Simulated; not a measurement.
# Run report: SiHO, geometry relaxation

SiHO, multiplicity 2, computed with r2SCAN/def2-SVP, UKS.

Figures and captions count atoms from 1; the log counts them from 0 in places.

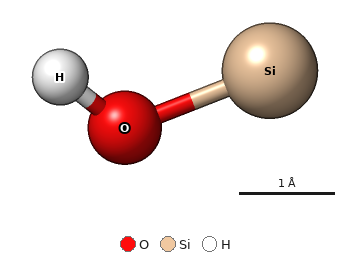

*The input geometry (ball-and-stick view, seen at a tilt).*

Input
```yaml
crystal:
  periodic: [false, false, false]
  atoms:
    - symbol: O
      position_ang: [-1.443200, -0.105600, -0.275000]
    - symbol: Si
      position_ang: [-0.212000, -0.791300, 0.567700]
    - symbol: H
      position_ang: [-1.231900, 0.648900, -0.836100]
basis:
  gaussian:
    orbitals: def2-SVP
magnetization:
  spin_polarized: true
  initial_magnetization: 1
hamiltonian:
  xc: {name: r2SCAN}
relax: {}
```

Command:
```bash
dft run run.yaml --threads 1 --pin off --max-ram 3480MiB --events-out events.jsonl --progress --plain --runs-dir runs
```

Output
```
The last accepted step is kept in runs//last_step.txt (removed where the run ends without a failure and the disk answers)
Functional definition: r2SCAN
  name "r2SCAN"
  parameter k0 = 0.174
  parameter k1 = 0.065
  parameter a1 = 4.9479
  exchange = r2scan_x(k0 = k0, k1 = k1, a1 = a1)
  correlation = r2scan_c
397 factors; their error is unknown
mean field evaluation 1: about -9929.2479 eV, gradient 3.5e1 eV
mean field evaluation 2: about -9884.3124 eV, gradient 1.0e2 eV
mean field evaluation 4: about -9933.7064 eV, gradient 2.5e0 eV
mean field evaluation 8: about -9933.7158 eV, gradient 2.0e-2 eV
mean field evaluation 16: about -9933.7158 eV, gradient 2.8e-5 eV
mean field evaluation 32: about -9933.1172 eV, gradient 3.7e0 eV
mean field -9933.71583138 eV, -365.0573234886 hartree, gradient 2.8e-5 eV, S^2 0.757256; 4 other end points of the search recorded, 0 dependent functions left out
the calculation of the forces begins
reference -9933.71583962 eV, -365.0573237915 hartree; 12, 11 occupied and 25, 26 virtual orbitals, 397 factors
relax step   1: F+E_penalty+E_count = -9933.71583138 eV  Δ(F+E_penalty+E_count) = +0.000e0 eV  max|allowed force component| = 7.334e-1 eV/Å  Δτ_max = 0.0000 Å  (93 SCF iters, accepted)
these checks for a lower state are left out or cut short: starts, cluster_reference, orbital_swaps, neighbouring_geometries, increment
397 factors; their error is unknown
mean field -9933.72717602 eV, -365.0577403966 hartree, gradient 1.5e-5 eV, S^2 0.757269; 0 other end points of the search recorded, 0 dependent functions left out
the calculation of the forces begins
reference -9933.72718427 eV, -365.0577406996 hartree; 12, 11 occupied and 25, 26 virtual orbitals, 397 factors
relax step   2: F+E_penalty+E_count = -9933.72717602 eV  Δ(F+E_penalty+E_count) = -1.134e-2 eV  max|allowed force component| = 4.064e-1 eV/Å  Δτ_max = 0.0109 Å  (36 SCF iters, accepted)
these checks for a lower state are left out or cut short: starts, cluster_reference, orbital_swaps, neighbouring_geometries, increment
397 factors; their error is unknown
mean field -9933.73218825 eV, -365.0579245928 hartree, gradient 1.4e-5 eV, S^2 0.757287; 0 other end points of the search recorded, 0 dependent functions left out
the calculation of the forces begins
reference -9933.73219650 eV, -365.0579248959 hartree; 12, 11 occupied and 25, 26 virtual orbitals, 397 factors
relax step   3: F+E_penalty+E_count = -9933.73218825 eV  Δ(F+E_penalty+E_count) = -5.012e-3 eV  max|allowed force component| = 3.813e-2 eV/Å  Δτ_max = 0.0126 Å  (36 SCF iters, accepted)
these checks for a lower state are left out or cut short: starts, cluster_reference, orbital_swaps, neighbouring_geometries, increment
397 factors; their error is unknown
mean field -9933.73221959 eV, -365.0579257444 hartree, gradient 8.7e-6 eV, S^2 0.757290; 0 other end points of the search recorded, 0 dependent functions left out
the calculation of the forces begins
reference -9933.73222784 eV, -365.0579260475 hartree; 12, 11 occupied and 25, 26 virtual orbitals, 397 factors
relax step   4: F+E_penalty+E_count = -9933.73221959 eV  Δ(F+E_penalty+E_count) = -3.134e-5 eV  max|allowed force component| = 1.725e-2 eV/Å  Δτ_max = 0.0007 Å  (29 SCF iters, accepted)
these checks for a lower state are left out or cut short: starts, cluster_reference, orbital_swaps, neighbouring_geometries, increment
397 factors; their error is unknown
mean field evaluation 64: about -9933.7323 eV, gradient 1.0e-4 eV
mean field -9933.73225142 eV, -365.0579269141 hartree, gradient 1.4e-5 eV, S^2 0.757294; 0 other end points of the search recorded, 0 dependent functions left out
the calculation of the forces begins
reference -9933.73225966 eV, -365.0579272170 hartree; 12, 11 occupied and 25, 26 virtual orbitals, 397 factors
relax step   5: F+E_penalty+E_count = -9933.73225142 eV  Δ(F+E_penalty+E_count) = -3.183e-5 eV  max|allowed force component| = 4.647e-3 eV/Å  Δτ_max = 0.0020 Å  (31 SCF iters, accepted)
397 factors; their error is unknown
mean field evaluation 96: about -9933.3115 eV, gradient 6.2e-6 eV
```

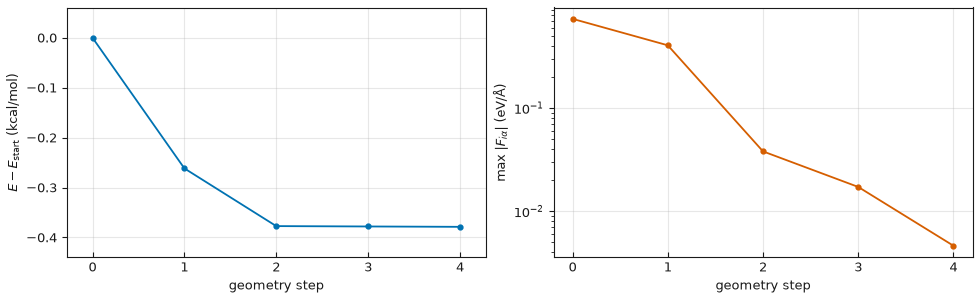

*Progress of the relaxation, step by step (the first geometry is step 0 here and step 1 in the log).*

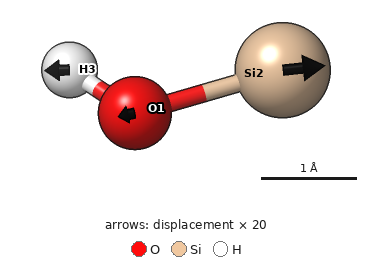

*The starting structure with the displacements as black arrows, magnified 20 times (ball-and-stick view, seen at a tilt). The two geometries are laid on each other by the best rigid fit.*

Over 4 geometry steps the energy falls by 0.38 kcal/mol. The largest force component goes from 0.73 to 0.0046 eV/Å. The atom that moves furthest after the best rigid fit is Si2 (0.023 Å). By element the largest moves are Si 0.023 Å, H 0.014 Å, O 0.009 Å. Among the contacts that change: O1–Si2 1.642 → 1.674 Å, O1–H3 0.964 → 0.969 Å. (Atoms are counted from 1 in the order of the input.)

```
mean field -9933.73225142 eV, -365.0579269141 hartree, gradient 1.4e-5 eV, S^2 0.757294; 5 other end points of the search recorded, 0 dependent functions left out
the calculation of the forces begins
reference -9933.73225966 eV, -365.0579272170 hartree; 12, 11 occupied and 25, 26 virtual orbitals, 397 factors
Total energy: -9933.73225966 eV, -365.0579272170 hartree
Atom 0 at    -1.449770    -0.101105    -0.280174 Å, force    -0.001706     0.004647    -0.004159 eV/Å
Atom 1 at    -0.198802    -0.804209     0.581231 Å, force     0.001729    -0.000243     0.000601 eV/Å
Atom 2 at    -1.238527     0.657313    -0.844457 Å, force    -0.000023    -0.004404     0.003558 eV/Å
Dipole moment:     0.069176     0.266688    -0.199617 e Å
```

Trajectory as extended XYZ (Å, eV, eV/Å), 5 frames, from step=1 to step=5
```
3
Properties=species:S:1:pos:R:3:forces:R:3 step=1 energy=-9933.71583
O    -1.4432   -0.1056   -0.2750   -0.7203   0.2502  -0.3708
Si   -0.2120   -0.7913    0.5677    0.7334  -0.4510   0.5364
H    -1.2319    0.6489   -0.8361   -0.0131   0.2008  -0.1656
3
Properties=species:S:1:pos:R:3:forces:R:3 step=2 energy=-9933.72718
O    -1.4449   -0.1039   -0.2768   -0.3886   0.1979  -0.2510
Si   -0.2062   -0.7978    0.5743    0.4064  -0.2467   0.2947
H    -1.2360    0.6537   -0.8409   -0.0177   0.0488  -0.0437
3
Properties=species:S:1:pos:R:3:forces:R:3 step=3 energy=-9933.73219
O    -1.4473   -0.1007   -0.2799   -0.0381   0.0143  -0.0204
Si   -0.1993   -0.8052    0.5819    0.0289  -0.0100   0.0148
H    -1.2405    0.6579   -0.8454    0.0093  -0.0043   0.0056
3
Properties=species:S:1:pos:R:3:forces:R:3 step=4 energy=-9933.73222
O    -1.4479   -0.1006   -0.2801   -0.0173  -0.0024  -0.0021
Si   -0.1989   -0.8053    0.5821    0.0069   0.0024  -0.0003
H    -1.2403    0.6579   -0.8453    0.0103   0.0001   0.0024
3
Properties=species:S:1:pos:R:3:forces:R:3 step=5 energy=-9933.73225
O    -1.4498   -0.1011   -0.2802   -0.0017   0.0046  -0.0042
Si   -0.1988   -0.8042    0.5812    0.0017  -0.0002   0.0006
H    -1.2385    0.6573   -0.8445    0.0000  -0.0044   0.0036
```

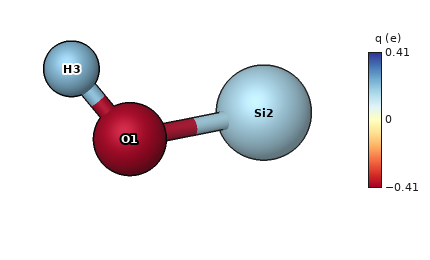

*Mulliken charges, as the colour of each atom (ball-and-stick view, seen at a tilt; atoms are numbered from 1 in the order of the input).*

By element: O −0.39, Si +0.18 and H +0.22 e.

Summary

- outcome: converged
- total energy: −365.057927 hartree
- basis functions: 37
- largest force: 0.006 eV/Å
- ⟨S²⟩: 0.757
- SCF solution under orbital rotations: stable
- dipole moment: 1.63 D
- hardware: 1 thread of Intel Xeon @ 2.50GHz (Skylake/Cascade Lake), 12 GiB of memory available, shared host
- wall time: 20 s
- peak memory: 0.15 GiB
